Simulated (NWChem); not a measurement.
## Energy and gradient calculation, with input and output: BSiH$_{3}$BrClO (part 1 of 3)

System: BSiH$_{3}$BrClO.
Method: HF/def2-TZVP, RHF (NWChem 7.3.0).

The geometry comes from this level: PBE0-D4/def2-TZVP.

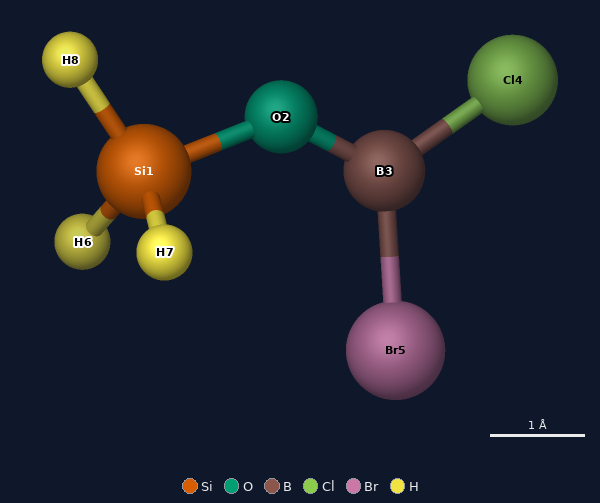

The structure (ball-and-stick view, seen at a tilt; atoms are numbered from 1 in the order of the input). Bond lengths as drawn: B–Br 1.93 Å, B–Cl 1.75 Å, B–O 1.33 Å, H–Si 1.48 Å and O–Si 1.67 Å.

**Input**
```
start mymol
memory stack 880 mb heap 220 mb global 1100 mb
charge 0

geometry noautosym nocenter noautoz
  Si   -0.995100   -0.650000   -0.448800
  O    -0.137100    0.231600    0.680400
  B     1.076000    0.775100    0.691500
  Cl    1.640600    1.646900    2.097200
  Br    2.246400    0.619500   -0.837800
  H    -1.171100    0.161300   -1.675000
  H    -0.267300   -1.904600   -0.747000
  H    -2.300500   -0.936800    0.183700
end

basis spherical bse
  * library def2-TZVP
end

scf
  thresh 1e-08
  maxiter 80
  print medium
end

task scf gradient
```

Run as:
```bash
nwchem mymol.nw > mymol.out
```

**Output**
```
Northwest Computational Chemistry Package (NWChem) 7.3.0
             --------------------------------------------------------

           Job information
           ---------------

    nwchem branch   = 7.3.0
    use scalapack   = T
    input           = mymol.nw
    prefix          = mymol.
    data base       = ./mymol.db
    status          = startup
    nproc           =        1

           Memory information
           ------------------

    heap     =     28835836 doubles =      220.0 Mbytes
    stack    =    115343361 doubles =      880.0 Mbytes
    global   =    144179200 doubles =     1100.0 Mbytes (distinct from heap & stack)
    total    =    288358397 doubles =     2200.0 Mbytes
    verify   = yes
    hardfail = no

           Directory information
           ---------------------

  0 permanent = .
  0 scratch   = .

                                NWChem Input Module
                                -------------------

 Scaling coordinates for geometry "geometry" by  1.889725989
 (inverse scale =  0.529177249)

                             Geometry "geometry" -> ""
                             -------------------------

 Output coordinates in angstroms (scale by  1.889725989 to convert to a.u.)

  No.       Tag          Charge          X              Y              Z
 ---- ---------------- ---------- -------------- -------------- --------------
    1 Si                  14.0000    -0.99510000    -0.65000000    -0.44880000
    2 O                    8.0000    -0.13710000     0.23160000     0.68040000
    3 B                    5.0000     1.07600000     0.77510000     0.69150000
    4 Cl                  17.0000     1.64060000     1.64690000     2.09720000
    5 Br                  35.0000     2.24640000     0.61950000    -0.83780000
    6 H                    1.0000    -1.17110000     0.16130000    -1.67500000
    7 H                    1.0000    -0.26730000    -1.90460000    -0.74700000
    8 H                    1.0000    -2.30050000    -0.93680000     0.18370000

      Atomic Mass
      -----------

      Si                27.976930
      O                 15.994910
      B                 11.009310
      Cl                34.968850
      Br                79.916500
      H                  1.007825

 Effective nuclear repulsion energy (a.u.)     462.3848406117

            Nuclear Dipole moment (a.u.)
            ----------------------------
        X                 Y               Z
 ---------------- ---------------- ----------------
   175.9847011111    82.4449654298    12.6774157670

            XYZ format geometry
            -------------------
     8
 geometry
 Si                   -0.99510000    -0.65000000    -0.44880000
 O                    -0.13710000     0.23160000     0.68040000
 B                     1.07600000     0.77510000     0.69150000
 Cl                    1.64060000     1.64690000     2.09720000
 Br                    2.24640000     0.61950000    -0.83780000
 H                    -1.17110000     0.16130000    -1.67500000
 H                    -0.26730000    -1.90460000    -0.74700000
 H                    -2.30050000    -0.93680000     0.18370000

 ==============================================================================
                                internuclear distances
 ------------------------------------------------------------------------------
       center one      |      center two      | atomic units |  angstroms
 ------------------------------------------------------------------------------
    2 O                |   1 Si               |     3.15560  |     1.66987
    3 B                |   2 O                |     2.51208  |     1.32933
    4 Cl               |   3 B                |     3.30286  |     1.74780
    5 Br               |   3 B                |     3.65104  |     1.93205
    6 H                |   1 Si               |     2.79829  |     1.48079
    7 H                |   1 Si               |     2.79822  |     1.48076
    8 H                |   1 Si               |     2.79423  |     1.47864
 ------------------------------------------------------------------------------
                         number of included internuclear distances:          7
 ==============================================================================

 ==============================================================================
                                 internuclear angles
 ------------------------------------------------------------------------------
        center 1       |       center 2       |       center 3       |  degrees
 ------------------------------------------------------------------------------
    2 O                |   1 Si               |   6 H                |   109.38
    2 O                |   1 Si               |   7 H                |   109.33
    2 O                |   1 Si               |   8 H                |   105.47
    6 H                |   1 Si               |   7 H                |   110.85
    6 H                |   1 Si               |   8 H                |   110.83
    7 H                |   1 Si               |   8 H                |   110.84
    1 Si               |   2 O                |   3 B                |   133.66
    2 O                |   3 B                |   4 Cl               |   120.36
    2 O                |   3 B                |   5 Br               |   120.88
    4 Cl               |   3 B                |   5 Br               |   118.76
 ------------------------------------------------------------------------------
                            number of included internuclear angles:         10
 ==============================================================================

 Summary of "ao basis" -> "" (spherical)
 ------------------------------------------------------------------------------
       Tag                 Description            Shells   Functions and Types
 ---------------- ------------------------------  ------  ---------------------
 *                         def2-TZVP                  on all atoms

                      Basis "ao basis" -> "ao basis" (spherical)
                      -----
  [basis functions not shown]

 Summary of "ao basis" -> "ao basis" (spherical)
 ------------------------------------------------------------------------------
       Tag                 Description            Shells   Functions and Types
 ---------------- ------------------------------  ------  ---------------------
 Si                        def2-TZVP                13       37   5s5p2d1f
 O                         def2-TZVP                11       31   5s3p2d1f
 B                         def2-TZVP                11       31   5s3p2d1f
 Cl                        def2-TZVP                13       37   5s5p2d1f
 Br                        def2-TZVP                16       48   6s5p4d1f
 H                         def2-TZVP                 4        6   3s1p

                                 NWChem SCF Module
                                 -----------------

  ao basis        = "ao basis"
  functions       =   202
  atoms           =     8
  closed shells   =    41
  open shells     =     0
  charge          =   0.00
  wavefunction    = RHF
  input vectors   = atomic
  output vectors  = ./mymol.movecs
  use symmetry    = F
  symmetry adapt  = F

 Summary of "ao basis" -> "ao basis" (spherical)
 ------------------------------------------------------------------------------
       Tag                 Description            Shells   Functions and Types
 ---------------- ------------------------------  ------  ---------------------
 Si                        def2-TZVP                13       37   5s5p2d1f
 O                         def2-TZVP                11       31   5s3p2d1f
 B                         def2-TZVP                11       31   5s3p2d1f
 Cl                        def2-TZVP                13       37   5s5p2d1f
 Br                        def2-TZVP                16       48   6s5p4d1f
 H                         def2-TZVP                 4        6   3s1p

 Forming initial guess at       0.2s

      Superposition of Atomic Density Guess
      -------------------------------------

 Sum of atomic energies:       -3421.53054687

      Non-variational initial energy
      ------------------------------

 Total energy =   -3423.183951
 1-e energy   =   -5676.895461
 2-e energy   =    1791.326670
 HOMO         =      -0.385149
 LUMO         =       0.028993

 Starting SCF solution at       8.1s

 ----------------------------------------------
         Quadratically convergent ROHF

 Convergence threshold     :          1.000E-08
 Maximum no. of iterations :           80
 Final Fock-matrix accuracy:          1.000E-10
 ----------------------------------------------

              iter       energy          gnorm     gmax       time
             ----- ------------------- --------- --------- --------
                 1    -3422.3008490536  1.11D+00  1.77D-01     30.5
                 2    -3422.3765106578  3.35D-01  6.23D-02     78.6
                 3    -3422.3877489165  2.43D-02  3.57D-03    142.3
                 4    -3422.3878227546  2.81D-04  7.37D-05    246.6
                 5    -3422.3878227653  6.93D-08  1.66D-08    416.4
                 6    -3422.3878227653  2.59D-10  4.29D-11    516.7

       Final RHF  results
       ------------------

         Total SCF energy =  -3422.387822765314
      One-electron energy =  -5679.880322004930
      Two-electron energy =   1795.107658627948
 Nuclear repulsion energy =    462.384840611668

        Time for solution =    508.6s

             Final eigenvalues
             -----------------

              1
    1 -490.0272
    2 -104.8399
    3  -68.8170
    4  -65.1702
    5  -58.5249
    6  -58.5243
    7  -58.5241
    8  -20.5976
    9  -10.5701
   10   -9.8439
   11   -8.0369
   12   -8.0358
   13   -8.0356
   14   -7.7438
   15   -7.4545
   16   -7.4507
   17   -7.4499
   18   -6.1631
   19   -4.2703
   20   -4.2694
   21   -4.2694
   22   -3.1965
   23   -3.1946
   24   -3.1936
   25   -3.1889
   26   -3.1889
   27   -1.3991
   28   -1.1253
   29   -1.0314
   30   -0.8188
   31   -0.6826
   32   -0.6397
   33   -0.6190
   34   -0.6176
   35   -0.5166
   36   -0.5034
   37   -0.4854
   38   -0.4772
   39   -0.4728
   40   -0.4370
   41   -0.4255
   42    0.1023
   43    0.1124
   44    0.1342
   45    0.1570
   46    0.1646
   47    0.1769
   48    0.1919
   49    0.2241
   50    0.2264
   51    0.2468

                       ROHF Final Molecular Orbital Analysis
                       -------------------------------------

 Vector   27  Occ=2.000000D+00  E=-1.399106D+00
              MO Center= -3.0D-02,  2.5D-01,  6.1D-01, r^2= 5.6D-01
   Bfn.  Coefficient  Atom+Function         Bfn.  Coefficient  Atom+Function
  ----- ------------  ---------------      ----- ------------  ---------------
    41      0.471713  2 O  s                 40      0.320326  2 O  s
    39     -0.232670  2 O  s                 42      0.154945  2 O  s

 Vector   28  Occ=2.000000D+00  E=-1.125272D+00
              MO Center=  1.6D+00,  1.5D+00,  1.8D+00, r^2= 1.2D+00
   Bfn.  Coefficient  Atom+Function         Bfn.  Coefficient  Atom+Function
  ----- ------------  ---------------      ----- ------------  ---------------
   103      0.625576  4 Cl s                102     -0.464128  4 Cl s
   104      0.423636  4 Cl s

 Vector   29  Occ=2.000000D+00  E=-1.031422D+00
              MO Center=  2.1D+00,  6.7D-01, -5.4D-01, r^2= 1.5D+00
   Bfn.  Coefficient  Atom+Function         Bfn.  Coefficient  Atom+Function
  ----- ------------  ---------------      ----- ------------  ---------------
   141      0.609150  5 Br s                142      0.500666  5 Br s
   140     -0.394250  5 Br s                139     -0.253195  5 Br s

 Vector   30  Occ=2.000000D+00  E=-8.187772D-01
              MO Center= -2.5D-01,  5.7D-02,  4.0D-01, r^2= 2.1D+00
   Bfn.  Coefficient  Atom+Function         Bfn.  Coefficient  Atom+Function
  ----- ------------  ---------------      ----- ------------  ---------------
     4      0.361234  1 Si s                 43     -0.246814  2 O  px
     3     -0.225442  1 Si s                 46     -0.217667  2 O  px
    71     -0.166348  3 B  s                 44     -0.160521  2 O  py

 Vector   31  Occ=2.000000D+00  E=-6.826133D-01
              MO Center= -2.1D-01, -1.9D-01, -2.0D-01, r^2= 3.6D+00
   Bfn.  Coefficient  Atom+Function         Bfn.  Coefficient  Atom+Function
  ----- ------------  ---------------      ----- ------------  ---------------
     4      0.312064  1 Si s                 43      0.199036  2 O  px
     3     -0.193928  1 Si s                 46      0.176508  2 O  px

 Vector   32  Occ=2.000000D+00  E=-6.397499D-01
              MO Center=  3.5D-01,  5.9D-01,  1.0D+00, r^2= 4.1D+00
   Bfn.  Coefficient  Atom+Function         Bfn.  Coefficient  Atom+Function
  ----- ------------  ---------------      ----- ------------  ---------------
    45      0.239939  2 O  pz                48      0.225747  2 O  pz
   116     -0.207811  4 Cl pz               103     -0.151531  4 Cl s

 Vector   33  Occ=2.000000D+00  E=-6.189844D-01
              MO Center=  1.0D+00,  6.2D-01,  4.3D-01, r^2= 5.0D+00
   Bfn.  Coefficient  Atom+Function         Bfn.  Coefficient  Atom+Function
  ----- ------------  ---------------      ----- ------------  ---------------
   116      0.239863  4 Cl pz               154     -0.195484  5 Br pz
    74     -0.166226  3 B  px               142      0.152784  5 Br s

 Vector   34  Occ=2.000000D+00  E=-6.175634D-01
              MO Center=  9.1D-03,  2.2D-01,  5.1D-01, r^2= 1.7D+00
   Bfn.  Coefficient  Atom+Function         Bfn.  Coefficient  Atom+Function
  ----- ------------  ---------------      ----- ------------  ---------------
    44      0.312187  2 O  py                47      0.294535  2 O  py
    50      0.157521  2 O  py

 Vector   35  Occ=2.000000D+00  E=-5.165644D-01
              MO Center=  2.7D-01,  2.7D-01,  3.4D-01, r^2= 6.6D+00
   Bfn.  Coefficient  Atom+Function         Bfn.  Coefficient  Atom+Function
  ----- ------------  ---------------      ----- ------------  ---------------
   114      0.211136  4 Cl px               154      0.201380  5 Br pz
    15     -0.184471  1 Si px               198      0.184292  8 H  s

 Vector   36  Occ=2.000000D+00  E=-5.033606D-01
              MO Center=  3.5D-01,  2.8D-01,  3.1D-01, r^2= 6.6D+00
   Bfn.  Coefficient  Atom+Function         Bfn.  Coefficient  Atom+Function
  ----- ------------  ---------------      ----- ------------  ---------------
   115      0.291006  4 Cl py                16     -0.191982  1 Si py
   118      0.172696  4 Cl py               192      0.168559  7 H  s
   186     -0.166669  6 H  s

 Vector   37  Occ=2.000000D+00  E=-4.854436D-01
              MO Center= -1.6D-01,  1.2D-01,  4.3D-01, r^2= 6.3D+00
   Bfn.  Coefficient  Atom+Function         Bfn.  Coefficient  Atom+Function
  ----- ------------  ---------------      ----- ------------  ---------------
   114      0.278714  4 Cl px               198     -0.177443  8 H  s
    17     -0.171285  1 Si pz               117      0.171380  4 Cl px
    45      0.166828  2 O  pz                48      0.153887  2 O  pz

 Vector   38  Occ=2.000000D+00  E=-4.772328D-01
              MO Center=  4.5D-01,  4.3D-01,  5.6D-01, r^2= 6.0D+00
   Bfn.  Coefficient  Atom+Function         Bfn.  Coefficient  Atom+Function
  ----- ------------  ---------------      ----- ------------  ---------------
   115      0.300816  4 Cl py               118      0.191664  4 Cl py
    44     -0.170194  2 O  py                47     -0.159427  2 O  py
    16      0.150502  1 Si py

 Vector   39  Occ=2.000000D+00  E=-4.728148D-01
              MO Center=  1.5D+00,  9.8D-01,  7.3D-01, r^2= 4.6D+00
   Bfn.  Coefficient  Atom+Function         Bfn.  Coefficient  Atom+Function
  ----- ------------  ---------------      ----- ------------  ---------------
   114      0.289617  4 Cl px               152      0.286264  5 Br px
   116     -0.231564  4 Cl pz               146     -0.190383  5 Br px
   117      0.181462  4 Cl px               149      0.165460  5 Br px
```

Timing: the NWChem run behind this (8 atoms in its input) took 14 min of wall time on one thread of Intel Xeon Platinum 8175M (Skylake/Cascade Lake). The host was shared with other jobs.
